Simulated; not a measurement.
Nudged elastic band, with input and output: CH6SSeSi (part 2 of 2)

Continued. System: CH6SSeSi. Method: RKS B3LYP-D4/def2-SVP. It belongs to a series of runs on one base structure; here: band between the two ends.

Geometry of the input (Å):
```
C  -1.2323  1.1580  -0.5839
Se -0.5071  0.8686  1.2330
Si 0.5410  -1.1154  0.8028
S  1.9188  -0.9888  -0.8602
H  -0.4348  1.0177  -1.3251
H  -1.5960  2.1936  -0.6139
H  -2.0629  0.4666  -0.7781
H  -0.3992  -2.1876  0.3753
H  1.2081  -1.4846  2.0815
H  2.6476  0.0206  -0.3285
```

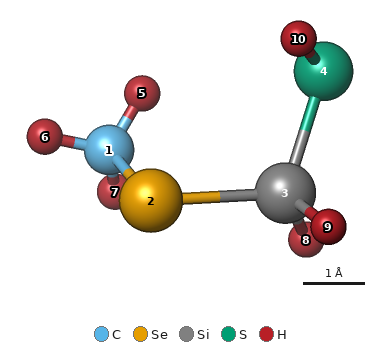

The starting structure (ball-and-stick view, seen at a tilt; atoms are numbered from 1 in the order of the input).

```
Total energy: -85184.33453544 eV, -3130.4665541618 hartree
Atom 0 at    -1.150691     1.094513    -0.558550 Å, force    -0.000929    -0.007741    -0.025295 eV/Å
Atom 1 at    -0.690948     0.647872     1.302849 Å, force    -0.006673     0.007368     0.004044 eV/Å
Atom 2 at     0.618180    -1.618675     0.611664 Å, force    -0.009260    -0.000012     0.017464 eV/Å
Atom 3 at     1.824206    -0.947425    -1.054974 Å, force     0.005371     0.000652    -0.022825 eV/Å
Atom 4 at    -0.268031     1.492897    -1.073469 Å, force    -0.002281    -0.008481    -0.000159 eV/Å
Atom 5 at    -1.957141     1.838470    -0.538575 Å, force    -0.008944     0.020435     0.013364 eV/Å
Atom 6 at    -1.501283     0.192693    -1.081072 Å, force     0.007695     0.002205     0.003920 eV/Å
Atom 7 at    -0.896972    -1.098798     0.889808 Å, force     0.018853    -0.012812     0.001803 eV/Å
Atom 8 at     1.444886    -1.509696     1.859526 Å, force    -0.006599    -0.003193    -0.000545 eV/Å
Atom 9 at     2.660894    -0.143250    -0.354309 Å, force     0.002767     0.001579     0.008230 eV/Å
Dipole moment:     0.004867     0.148976    -0.035826 e Å
this run last wrote the band of iteration 13 to [file]
```

The last band as extended XYZ (Å, eV, eV/Å):
```
10
Properties=species:S:1:pos:R:3:forces:R:3 image=0 energy=-85186.65278
C    -1.2323    1.1580   -0.5839   -0.0112  -0.0029  -0.0077
Se   -0.5071    0.8686    1.2330    0.0010   0.0022   0.0175
Si    0.5410   -1.1154    0.8028   -0.0040   0.0111  -0.0027
S     1.9188   -0.9888   -0.8602    0.0026  -0.0101  -0.0084
H    -0.4348    1.0177   -1.3251   -0.0039   0.0072   0.0020
H    -1.5960    2.1936   -0.6139    0.0076  -0.0142  -0.0060
H    -2.0629    0.4666   -0.7781    0.0068   0.0078   0.0018
H    -0.3992   -2.1876    0.3753   -0.0041  -0.0067  -0.0018
H     1.2081   -1.4846    2.0815    0.0026  -0.0007   0.0015
H     2.6476    0.0206   -0.3285    0.0026   0.0063   0.0037
10
Properties=species:S:1:pos:R:3:forces:R:3 image=1 energy=-85186.61168
C    -1.1585    1.1609   -0.5838   -0.0187   0.0258  -0.0295
Se   -0.4651    0.9523    1.2593    0.0441   0.0519   0.0043
Si    0.5005   -1.0718    0.8303   -0.0235   0.0662   0.0317
S     1.7798   -1.0506   -0.9150   -0.0146  -0.0195   0.0271
H    -0.3439    1.4868   -1.2412   -0.0173  -0.0028  -0.0250
H    -1.9523    1.9176   -0.5496    0.0102   0.0316   0.0159
H    -1.5755    0.2136   -0.9531   -0.0195   0.0177   0.0407
H    -0.5896   -2.0240    0.4965    0.0855  -0.1691  -0.0801
H     1.2449   -1.4884    2.0499   -0.0426   0.0071   0.0322
H     2.6429   -0.1476   -0.3905   -0.0036  -0.0087  -0.0172
10
Properties=species:S:1:pos:R:3:forces:R:3 image=2 energy=-85184.91904
C    -1.1461    1.0752   -0.5814    0.0155   0.0060   0.0178
Se   -0.6083    0.7590    1.2933    0.5727   0.5624   0.0533
Si    0.5849   -1.3305    0.7102   -0.2521   1.6643   0.4260
S     1.8215   -0.9833   -1.0272   -0.1121  -0.1745  -0.0015
H    -0.2782    1.4731   -1.1200   -0.0492   0.0119  -0.0979
H    -1.9634    1.8095   -0.5821    0.0277   0.0016   0.0574
H    -1.4943    0.1557   -1.0800    0.0259  -0.0261   0.0993
H    -0.8984   -1.3489    0.8120    0.0186  -1.6125  -0.5889
H     1.4211   -1.5180    1.9193   -0.1329  -0.3509   0.0832
H     2.6444   -0.1433   -0.3412   -0.1142  -0.0822  -0.0488
10
Properties=species:S:1:pos:R:3:forces:R:3 image=3 energy=-85184.45427
C    -1.1487    1.0849   -0.5677   -0.0172  -0.0001  -0.0032
Se   -0.6490    0.6991    1.2994    0.2962   0.2647   0.0335
Si    0.6028   -1.4871    0.6568   -0.1412   0.8134   0.2016
S     1.8220   -0.9650   -1.0475   -0.0439  -0.0800  -0.0358
H    -0.2744    1.4831   -1.0956   -0.0162   0.0069  -0.0525
H    -1.9608    1.8249   -0.5570    0.0227  -0.0037   0.0350
H    -1.5002    0.1750   -1.0787    0.0221  -0.0103   0.0438
H    -0.8978   -1.2106    0.8572    0.0092  -0.7853  -0.2787
H     1.4373   -1.5120    1.8888   -0.0695  -0.1740   0.0736
H     2.6519   -0.1438   -0.3529   -0.0624  -0.0316  -0.0175
10
Properties=species:S:1:pos:R:3:forces:R:3 image=4 energy=-85184.33429
C    -1.1507    1.0945   -0.5585   -0.0009  -0.0077  -0.0253
Se   -0.6909    0.6479    1.3028   -0.0067   0.0074   0.0040
Si    0.6182   -1.6187    0.6117   -0.0093   0.0000   0.0175
S     1.8242   -0.9474   -1.0550    0.0054   0.0007  -0.0228
H    -0.2680    1.4929   -1.0735   -0.0023  -0.0085  -0.0002
H    -1.9571    1.8385   -0.5386   -0.0089   0.0204   0.0134
H    -1.5013    0.1927   -1.0811    0.0077   0.0022   0.0039
H    -0.8970   -1.0988    0.8898    0.0189  -0.0128   0.0018
H     1.4449   -1.5097    1.8595   -0.0066  -0.0032  -0.0005
H     2.6609   -0.1432   -0.3543    0.0028   0.0016   0.0082
10
Properties=species:S:1:pos:R:3:forces:R:3 image=5 energy=-85184.41484
C    -1.1571    1.1016   -0.5513   -0.0042   0.0057  -0.0439
Se   -0.7479    0.5854    1.3027   -0.1211  -0.0838   0.0001
Si    0.6472   -1.7661    0.5574    0.0435  -0.2756  -0.0439
S     1.8371   -0.9254   -1.0543    0.0386   0.0263  -0.0111
H    -0.2591    1.4993   -1.0402    0.0096  -0.0276   0.0347
H    -1.9549    1.8541   -0.5248   -0.0137   0.0240   0.0001
H    -1.5045    0.2133   -1.0946   -0.0094   0.0081  -0.0261
H    -0.9267   -0.9719    0.9485   -0.0338   0.2521   0.1362
H     1.4685   -1.5004    1.8020    0.0491   0.0644  -0.0782
H     2.6804   -0.1413   -0.3424    0.0415   0.0064   0.0324
10
Properties=species:S:1:pos:R:3:forces:R:3 image=6 energy=-85184.50485
C    -1.1713    1.1002   -0.5593    0.0322  -0.0305   0.0004
Se   -0.8271    0.5659    1.3065   -0.0625   0.0116  -0.0015
Si    0.7188   -1.8705    0.5156    0.0543  -0.0904  -0.0292
S     1.8832   -0.8972   -1.0469    0.0303   0.0027  -0.0080
H    -0.2474    1.4862   -1.0082    0.0022  -0.0187   0.0313
H    -1.9583    1.8634   -0.5520   -0.0189   0.0294  -0.0297
H    -1.5034    0.2185   -1.1210   -0.0227   0.0184  -0.0103
H    -1.0677   -0.9025    1.0339   -0.1184   0.0625   0.0848
H     1.5371   -1.4809    1.7385    0.0654   0.0178  -0.0613
H     2.7193   -0.1344   -0.3042    0.0380  -0.0027   0.0236
10
Properties=species:S:1:pos:R:3:forces:R:3 image=7 energy=-85184.58005
C    -1.1745    1.0814   -0.5631    0.0209  -0.0216  -0.0189
Se   -0.8134    0.5223    1.2916    0.0228  -0.0348  -0.0094
Si    0.7734   -1.8723    0.4933    0.0448   0.0006  -0.0297
S     1.9382   -0.8637   -1.0554    0.0535   0.0183  -0.0052
H    -0.2425    1.4699   -0.9931    0.0045  -0.0222   0.0224
H    -1.9590    1.8481   -0.5579   -0.0025   0.0003  -0.0014
H    -1.4949    0.2065   -1.1408   -0.0031   0.0008  -0.0095
H    -1.3281   -0.8557    1.1204   -0.2634   0.0583   0.0958
H     1.6121   -1.4718    1.7025    0.0759   0.0021  -0.0387
H     2.7719   -0.1160   -0.2946    0.0466  -0.0018  -0.0053
10
Properties=species:S:1:pos:R:3:forces:R:3 image=8 energy=-85184.72462
C    -1.1689    1.0457   -0.5683    0.0027  -0.0074  -0.0436
Se   -0.7538    0.4330    1.2540    0.0811  -0.1180  -0.0218
Si    0.8065   -1.8417    0.4857    0.0392   0.0467  -0.0293
S     1.9835   -0.8268   -1.0685    0.0580   0.0401  -0.0018
H    -0.2375    1.4482   -0.9876    0.0119  -0.0360   0.0188
H    -1.9517    1.8150   -0.5386    0.0194  -0.0385   0.0444
H    -1.4858    0.1855   -1.1684    0.0146  -0.0148  -0.0319
H    -1.6135   -0.7583    1.2170   -0.3540   0.1236   0.1187
H     1.6772   -1.4571    1.6813    0.0715   0.0010  -0.0319
H     2.8271   -0.0948   -0.3037    0.0556   0.0033  -0.0216
10
Properties=species:S:1:pos:R:3:forces:R:3 image=9 energy=-85184.88112
C    -1.1469    0.9697   -0.5797   -0.0272   0.0079  -0.0254
Se   -0.6766    0.3139    1.2090    0.0299  -0.0125   0.0208
Si    0.8170   -1.8361    0.4056    0.0072  -0.0072  -0.0323
S     2.0198   -0.7049   -1.0772    0.0175   0.0296   0.0228
H    -0.2167    1.3733   -0.9990    0.0073  -0.0287  -0.0004
H    -1.9153    1.7492   -0.4983    0.0192  -0.0242   0.0143
H    -1.4873    0.1301   -1.1973    0.0063  -0.0086  -0.0184
H    -1.8997   -0.4895    1.3992   -0.0663   0.0467   0.0378
H     1.6957   -1.5064    1.6150    0.0044  -0.0057  -0.0153
H     2.8930   -0.0507   -0.2743    0.0017   0.0025  -0.0039
10
Properties=species:S:1:pos:R:3:forces:R:3 image=10 energy=-85184.91239
C    -1.2335    0.8954   -0.6343    0.0009   0.0016   0.0067
Se   -0.4821    0.3678    1.1025    0.0008  -0.0085  -0.0092
Si    0.7847   -1.7779    0.1223   -0.0022  -0.0010  -0.0053
S     2.2229   -0.4386   -0.9333    0.0014  -0.0029  -0.0005
H    -0.3599    1.1458   -1.2501   -0.0015  -0.0020   0.0004
H    -1.8868    1.7667   -0.5061   -0.0030   0.0078  -0.0015
H    -1.7697    0.0449   -1.0725    0.0070  -0.0008  -0.0048
H    -1.7351   -0.2208    1.6293   -0.0037   0.0016   0.0084
H     1.5327   -1.8093    1.4563    0.0061   0.0031   0.0052
H     3.0099   -0.0255    0.0889   -0.0060   0.0011   0.0005
```

Key numbers:

```json
{"quantity": "outcome", "value": "converged"}
{"quantity": "highest image above the start", "value": "2.318 eV"}
{"quantity": "highest image above the end", "value": "0.578 eV"}
{"quantity": "hardware", "value": "2 threads of Intel Xeon (Sapphire Rapids), 16 GiB of memory available, shared host"}
{"quantity": "wall time", "value": "5.6 min (CPU time 11 min)"}
{"quantity": "peak memory", "value": "0.3 GiB"}
```

Remarks:

Whether the highest image is a saddle point, and of what order, was not checked.
